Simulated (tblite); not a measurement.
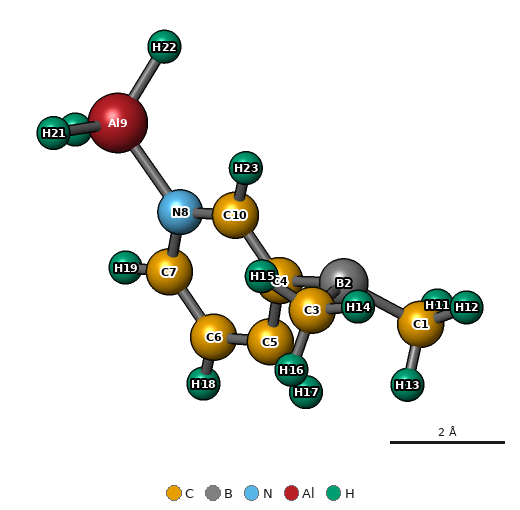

The input geometry (ball-and-stick view, seen at a tilt; atoms are numbered from 1 in the order of the input). Sticks mark near contacts. Bond lengths as drawn: Al–H 1.58 to 1.62 Å, Al–N 1.92 Å, B–C 1.58 to 1.60 Å, C–C 1.38 to 1.39 Å, C–H 1.07 to 1.12 Å and C–N 1.35 Å.

## Geometry relaxation of C7H13AlBN

- system: C7H13AlBN
- method: GFN2-xTB geometry optimisation, gas phase (tblite 0.8.0)

It belongs to a series of runs on one base structure; here: H on C replaced by BMe2.

Input file
```
{"job": {"kind": "relax", "xc": "GFN2-xTB", "basis": "xTB"}, "charge": 0, "multiplicity": 1}
C     -2.984600    -0.822200     0.194500
B     -1.852300     0.286600     0.419800
C     -2.251300     1.742700    -0.083700
C     -0.407800    -0.146500    -0.058400
C     -0.265600    -0.916300    -1.197000
C      1.012700    -1.267700    -1.578800
C      2.088100    -0.853600    -0.802900
N      1.923800    -0.114400     0.320600
Al     3.444500     0.420400     1.359600
C      0.679500     0.242300     0.714600
H     -2.628000    -1.804400     0.509100
H     -3.862200    -0.550000     0.831600
H     -3.211900    -0.764100    -0.870500
H     -3.227100     2.021400     0.339400
H     -1.444900     2.447100     0.171800
H     -2.271600     1.695900    -1.200700
H     -1.136000    -1.211200    -1.781300
H      1.185200    -1.864400    -2.466700
H      3.084100    -1.129700    -1.085200
H      4.670300    -0.475000     0.842600
H      3.747100     1.940700     0.897500
H      3.198700     0.301900     2.916400
H      0.504300     0.847400     1.617800
```

The first line tells a small driver script what to run in tblite; the rest is the geometry in Å.

Command:
```bash
OMP_NUM_THREADS=1 python <driver script> task.json out
```

Output
```
step      E/eV     max force
  0    -729.77805    2.670
  1    -730.09914    1.823
  2    -730.34815    0.798
  3    -730.43986    0.670
  4    -730.48078    0.466
  5    -730.52369    0.632
  6    -730.56307    0.533
  7    -730.59237    0.379
  8    -730.61502    0.315
  9    -730.63580    0.339
 10    -730.65196    0.315
 11    -730.66317    0.244
 12    -730.67140    0.187
 13    -730.67879    0.177
 14    -730.68559    0.223
 15    -730.69121    0.212
 16    -730.69619    0.159
 17    -730.70148    0.165
 18    -730.70765    0.175
 19    -730.71428    0.190
 20    -730.72011    0.148
 21    -730.72422    0.126
 22    -730.72704    0.110
 23    -730.72964    0.137
 24    -730.73243    0.140
 25    -730.73553    0.132
 26    -730.73936    0.137
 27    -730.74421    0.131
 28    -730.74926    0.165
 29    -730.75329    0.141
 30    -730.75612    0.117
 31    -730.75836    0.101
 32    -730.76061    0.115
 33    -730.76276    0.104
 34    -730.76436    0.089
 35    -730.76548    0.070
 36    -730.76653    0.085
 37    -730.76770    0.091
 38    -730.76891    0.087
 39    -730.77010    0.075
 40    -730.77137    0.074
 41    -730.77300    0.107
 42    -730.77516    0.128
 43    -730.77763    0.150
 44    -730.77968    0.110
 45    -730.78085    0.065
 46    -730.78150    0.056
 47    -730.78204    0.052
 48    -730.78265    0.063
 49    -730.78335    0.057
 50    -730.78410    0.061
 51    -730.78483    0.049
 52    -730.78555    0.053
 53    -730.78629    0.050
 54    -730.78696    0.061
 55    -730.78754    0.056
 56    -730.78818    0.058
 57    -730.78908    0.074
 58    -730.79027    0.081
 59    -730.79142    0.068
 60    -730.79222    0.051
 61    -730.79278    0.060
 62    -730.79326    0.069
 63    -730.79370    0.058
 64    -730.79405    0.035
 65    -730.79436    0.033
 66    -730.79469    0.047
 67    -730.79508    0.053
 68    -730.79541    0.037
 69    -730.79565    0.030
 70    -730.79588    0.034
 71    -730.79615    0.037
 72    -730.79646    0.040
 73    -730.79670    0.034
 74    -730.79684    0.020
 75    -730.79692    0.017
 76    -730.79699    0.017
 77    -730.79706    0.022
 78    -730.79715    0.026
 79    -730.79726    0.025
 80    -730.79742    0.028
 81    -730.79763    0.032
 82    -730.79788    0.037
 83    -730.79819    0.042
 84    -730.79859    0.049
 85    -730.79907    0.060
 86    -730.79955    0.050
 87    -730.79994    0.045
 88    -730.80026    0.040
 89    -730.80057    0.044
 90    -730.80091    0.039
 91    -730.80127    0.039
 92    -730.80166    0.044
 93    -730.80212    0.047
 94    -730.80269    0.050
 95    -730.80336    0.059
 96    -730.80412    0.067
 97    -730.80505    0.068
 98    -730.80616    0.080
 99    -730.80723    0.075
100    -730.80782    0.072
101    -730.80843    0.072
102    -730.80882    0.046
103    -730.80930    0.039
104    -730.80973    0.039
105    -730.81030    0.057
106    -730.81076    0.057
107    -730.81113    0.040
108    -730.81143    0.033
109    -730.81166    0.030
110    -730.81187    0.041
111    -730.81210    0.036
112    -730.81233    0.032
113    -730.81257    0.035
114    -730.81277    0.032
115    -730.81296    0.035
116    -730.81313    0.026
117    -730.81325    0.017
118    -730.81332    0.015
119    -730.81335    0.013
120    -730.81339    0.010
121    -730.81341    0.009
```

Trajectory as extended XYZ (Å, eV, eV/Å), 5 of the 122 frames kept, from step=0 to step=121
```
23
Properties=species:S:1:pos:R:3:forces:R:3 step=0 energy=-729.77805
C    -2.9846   -0.8222    0.1945    0.1180   0.6850   1.8490
B    -1.8523    0.2866    0.4198   -0.4150  -0.2860  -2.6220
C    -2.2513    1.7427   -0.0837    0.4490  -0.1740   0.5090
C    -0.4078   -0.1465   -0.0584   -1.1130   0.5250   1.7020
C    -0.2656   -0.9163   -1.1970    0.2000  -0.1740  -0.3930
C     1.0127   -1.2677   -1.5788    0.3660  -0.0740  -0.1710
C     2.0881   -0.8536   -0.8029   -0.9300   0.5740   0.8210
N     1.9238   -0.1144    0.3206   -0.8290  -0.4140  -0.4570
Al    3.4445    0.4204    1.3596    1.8770   0.8230   0.4550
C     0.6795    0.2423    0.7146    0.9550  -0.5580  -1.0380
H    -2.6280   -1.8044    0.5091   -0.3740  -0.0130  -0.3890
H    -3.8622   -0.5500    0.8316    0.3610  -0.4970  -0.9100
H    -3.2119   -0.7641   -0.8705   -0.2830  -0.2920   0.4320
H    -3.2271    2.0214    0.3394    0.4970   0.3840  -0.5340
H    -1.4449    2.4471    0.1718   -0.6680   0.1190  -0.0780
H    -2.2716    1.6959   -1.2007   -0.2460   0.1460   0.9900
H    -1.1360   -1.2112   -1.7813    0.3250   0.0620   0.2200
H     1.1852   -1.8644   -2.4667    0.0270   0.0800   0.1160
H     3.0841   -1.1297   -1.0852    0.4210   0.1230   0.2430
H     4.6703   -0.4750    0.8426   -0.4380  -0.2190  -0.0800
H     3.7471    1.9407    0.8975   -0.4930  -0.2500  -0.0270
H     3.1987    0.3019    2.9164   -0.4660  -0.1530  -0.1580
H     0.5043    0.8474    1.6178    0.6600  -0.4160  -0.4830
23
Properties=species:S:1:pos:R:3:forces:R:3 step=30 energy=-730.75612
C    -3.0117   -0.7921    0.2823   -0.0030   0.0340   0.0390
B    -1.8971    0.2984    0.0729    0.0380  -0.0030   0.0470
C    -2.2540    1.8274   -0.0305    0.0010  -0.0130  -0.0070
C    -0.4243   -0.1764   -0.1922    0.0320   0.0460   0.0130
C    -0.1386   -0.9908   -1.2942    0.0010   0.0180  -0.0250
C     1.1676   -1.3360   -1.6019   -0.0070   0.0460  -0.0120
C     2.1753   -0.8806   -0.7697   -0.0420  -0.0310   0.0260
N     1.9120   -0.1708    0.3177    0.0370   0.0240  -0.0410
Al    3.4876    0.4748    1.3566   -0.0540  -0.0200   0.0550
C     0.6657    0.1843    0.5963    0.0700  -0.0100  -0.0500
H    -2.6496   -1.7510    0.6458    0.0430   0.0330  -0.0060
H    -3.8048   -0.4566    0.9452   -0.0460  -0.0180  -0.0160
H    -3.4787   -0.9825   -0.6845   -0.0540  -0.0020  -0.0060
H    -3.2049    2.0767    0.4330    0.0140   0.0380   0.0110
H    -1.4888    2.4931    0.3642    0.0170  -0.0950   0.0660
H    -2.3418    2.0971   -1.0841   -0.0180  -0.0420  -0.0320
H    -0.9577   -1.3283   -1.9123    0.0560  -0.0280  -0.0610
H     1.3969   -1.9344   -2.4717   -0.0070   0.0150   0.0630
H     3.2287   -1.0771   -0.9344   -0.0820  -0.0380  -0.0120
H     4.6188   -0.5081    0.8737    0.0170  -0.0230  -0.0130
H     3.5345    1.9426    0.7934   -0.0160   0.0480  -0.0020
H     2.9052    0.2484    2.8024   -0.0190   0.0400   0.0210
H     0.5548    0.7688    1.5023    0.0210  -0.0200  -0.0590
23
Properties=species:S:1:pos:R:3:forces:R:3 step=60 energy=-730.79222
C    -2.9662   -0.7896    0.3377   -0.0020  -0.0210  -0.0190
B    -1.8641    0.2951    0.0532   -0.0230  -0.0110  -0.0190
C    -2.1746    1.8342    0.0532    0.0230  -0.0190  -0.0120
C    -0.4116   -0.1819   -0.3123   -0.0050   0.0360  -0.0300
C    -0.1286   -1.0063   -1.4080    0.0030   0.0210   0.0170
C     1.1741   -1.3961   -1.6765   -0.0060   0.0090   0.0110
C     2.1767   -0.9879   -0.8149    0.0060   0.0430  -0.0120
N     1.9215   -0.2108    0.2256    0.0040   0.0000   0.0280
Al    3.3244    0.5543    1.4089   -0.0200   0.0050  -0.0120
C     0.6848    0.1955    0.4592   -0.0130  -0.0160   0.0070
H    -2.5590   -1.7342    0.6898   -0.0220  -0.0160   0.0130
H    -3.7280   -0.4593    1.0395    0.0170   0.0020   0.0000
H    -3.4904   -1.0078   -0.5948    0.0130   0.0120   0.0040
H    -3.1172    2.1031    0.5242    0.0450  -0.0060  -0.0130
H    -1.3734    2.4006    0.5242   -0.0260   0.0260   0.0160
H    -2.2149    2.1934   -0.9766   -0.0050   0.0040   0.0170
H    -0.9340   -1.3259   -2.0546    0.0270   0.0020   0.0140
H     1.4097   -2.0037   -2.5361   -0.0220  -0.0410   0.0200
H     3.2160   -1.2656   -0.9300   -0.0220  -0.0050  -0.0380
H     4.5074   -0.4166    1.0375    0.0210   0.0000   0.0180
H     3.3576    2.0214    0.8306   -0.0190   0.0020  -0.0060
H     2.6022    0.3816    2.8007    0.0040  -0.0120   0.0150
H     0.5827    0.8336    1.3296    0.0240  -0.0160  -0.0190
23
Properties=species:S:1:pos:R:3:forces:R:3 step=91 energy=-730.80127
C    -2.9512   -0.7679    0.3125   -0.0100  -0.0040   0.0070
B    -1.8301    0.3036    0.0523    0.0030   0.0130   0.0250
C    -2.1375    1.8432    0.0928    0.0060   0.0120  -0.0010
C    -0.3838   -0.1857   -0.3202   -0.0110   0.0110   0.0050
C    -0.1369   -1.0549   -1.3893    0.0130   0.0310  -0.0190
C     1.1548   -1.4612   -1.6815   -0.0020  -0.0240   0.0070
C     2.1873   -1.0332   -0.8647   -0.0150   0.0120  -0.0100
N     1.9646   -0.2276    0.1621   -0.0190  -0.0090  -0.0060
Al    3.2590    0.5981    1.4308    0.0280  -0.0190   0.0000
C     0.7372    0.1983    0.4115   -0.0080  -0.0140   0.0030
H    -2.5767   -1.7334    0.6428    0.0190  -0.0070   0.0010
H    -3.7007   -0.4305    1.0237   -0.0040  -0.0060   0.0130
H    -3.4850   -0.9457   -0.6217   -0.0090   0.0010  -0.0320
H    -3.1043    2.0892    0.5241    0.0100  -0.0010   0.0040
H    -1.3717    2.3954    0.6347    0.0100  -0.0170   0.0010
H    -2.1258    2.2526   -0.9179    0.0200  -0.0090  -0.0090
H    -0.9601   -1.3949   -2.0017    0.0130   0.0080   0.0140
H     1.3544   -2.1066   -2.5225    0.0110  -0.0210   0.0160
H     3.2168   -1.3273   -1.0171   -0.0100   0.0200   0.0250
H     4.5490   -0.2362    1.0800   -0.0290   0.0170  -0.0130
H     3.1327    2.0808    0.9064   -0.0050   0.0240   0.0000
H     2.5324    0.3095    2.8056   -0.0050  -0.0190  -0.0230
H     0.6708    0.8613    1.2673   -0.0050   0.0000  -0.0060
23
Properties=species:S:1:pos:R:3:forces:R:3 step=121 energy=-730.81341
C    -2.9832   -0.7454    0.2491    0.0000   0.0000   0.0020
B    -1.8296    0.3046    0.0473   -0.0050  -0.0060  -0.0030
C    -2.0782    1.8525    0.1274   -0.0030  -0.0060   0.0040
C    -0.3882   -0.2055   -0.3129   -0.0010   0.0020   0.0010
C    -0.1471   -1.1313   -1.3354   -0.0030  -0.0020   0.0050
C     1.1419   -1.5529   -1.6165    0.0000   0.0070  -0.0040
C     2.1834   -1.0512   -0.8552    0.0040  -0.0020   0.0040
N     1.9679   -0.1860    0.1225    0.0020   0.0030  -0.0030
Al    3.2409    0.6492    1.4018   -0.0040  -0.0070  -0.0010
C     0.7389    0.2262    0.3809    0.0010  -0.0020   0.0040
H    -2.6337   -1.7387    0.5207   -0.0020   0.0010  -0.0090
H    -3.7187   -0.4302    0.9851    0.0010   0.0030   0.0020
H    -3.5277   -0.8489   -0.6912    0.0040   0.0030   0.0020
H    -3.0662    2.1307    0.4833   -0.0050  -0.0030  -0.0020
H    -1.3399    2.3338    0.7665    0.0050   0.0040   0.0070
H    -1.9449    2.3069   -0.8546    0.0050   0.0020  -0.0030
H    -0.9767   -1.5099   -1.9146    0.0000  -0.0060  -0.0010
H     1.3362   -2.2603   -2.4075   -0.0020   0.0000   0.0010
H     3.2155   -1.3324   -1.0099    0.0060   0.0030   0.0020
H     4.5933    0.0612    0.8549   -0.0060  -0.0030   0.0000
H     2.9027    2.1683    1.1262   -0.0010   0.0000  -0.0040
H     2.6298    0.0594    2.7354    0.0040   0.0050  -0.0030
H     0.6790    0.9268    1.2067    0.0010   0.0020  -0.0020
```

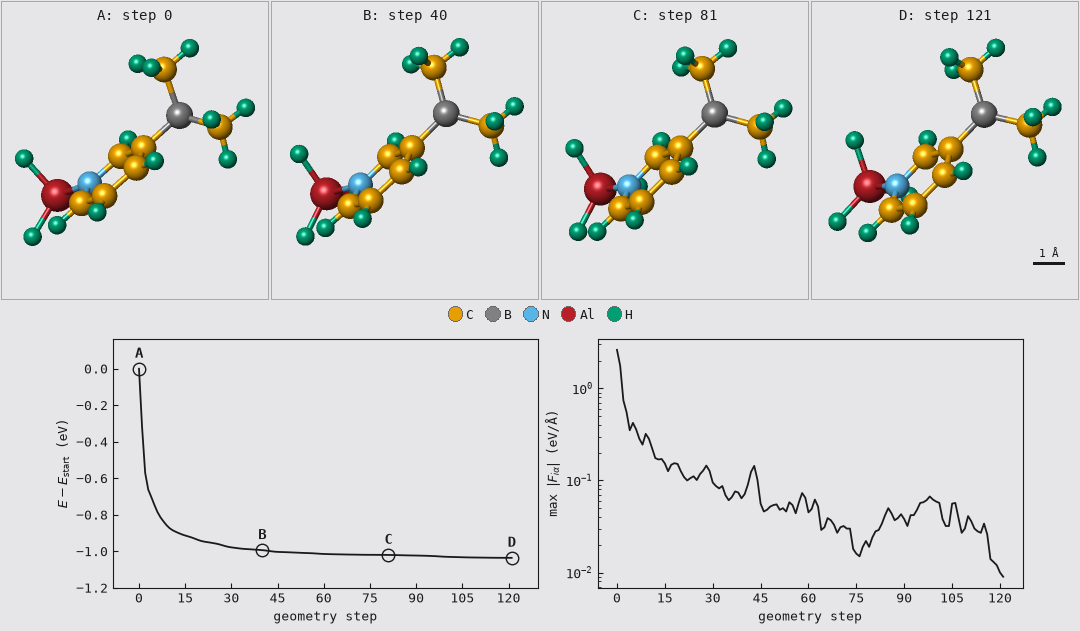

Frames of the relaxation (ball-and-stick view, seen at a tilt) above the curves, on which the letters mark them (steps are counted from 0).

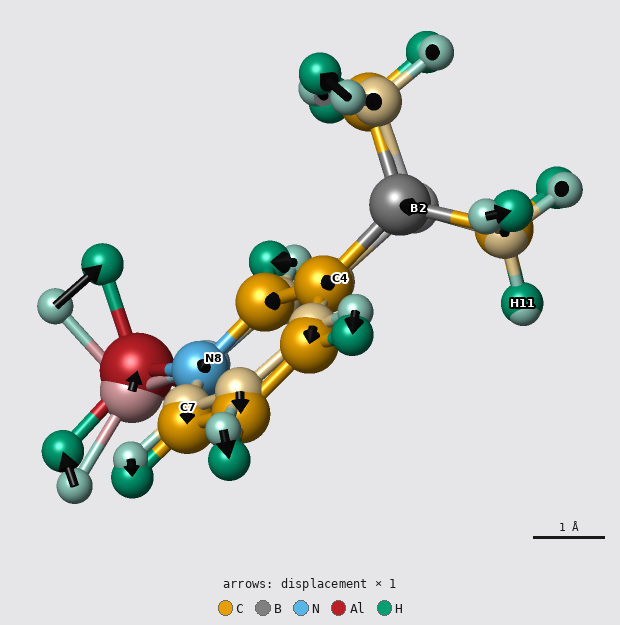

Start (faint) and end (solid) with the displacements as black arrows, at true length (ball-and-stick view, seen at a tilt). The two geometries are laid on each other by the best rigid fit. The largest move after the best rigid fit is that of H21, 0.89 Å. Largest moves by element: H 0.89 Å, B 0.37 Å, C 0.34 Å, Al 0.30 Å, N 0.22 Å. Distances before and after: N8–Al9 1.918 → 1.989 Å, Al9–H21 1.618 → 1.581 Å, C7–N8 1.355 → 1.323 Å, C1–H12 1.118 → 1.087 Å. Among the angles that change: N8–Al9–H22 112.9° → 98.0°, H20–Al9–H21 106.8° → 118.9°, Al9–N8–C10 119.9° → 109.8°. After 121 geometry steps the energy has fallen by 1.035 eV. Largest force component: 2.6 eV/Å at the start, 0.009 eV/Å at the end. (Atoms are counted from 1 in the order of the input.)

Results in brief

| quantity | value |
| --- | --- |
| outcome | converged |
| total energy | −730.8134 eV |
| hardware | 1 CPU thread, shared host |
| wall time | 2.1 s |
| peak memory | 0.18 GiB |

Hardware: one thread of Arm Neoverse N1. The machine was shared with other jobs.
